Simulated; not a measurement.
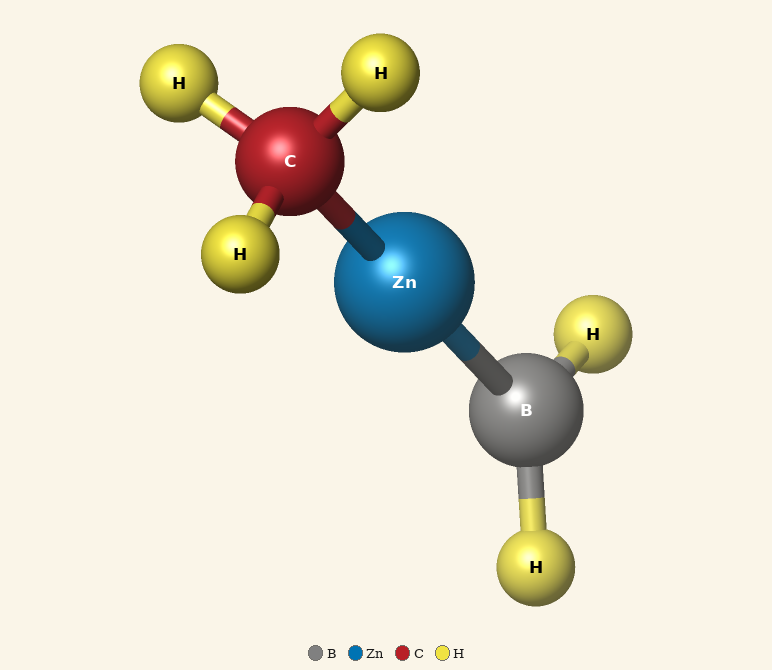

Computed geometry: PBE0-D4/def2-TZVP optimisation. No frequency run is at hand to confirm it as a minimum. Properties computed with RKS PBE-D4/def2-TZVPP.

> Give the dispersion correction at this level.

−9.5 kJ/mol.

The PBE-D4/def2-TZVPP run behind this (8 atoms in its input) took 2.3 s on 2 threads of Intel Xeon Platinum 8259CL. The host was shared, so the time is rough. The program was a development build.
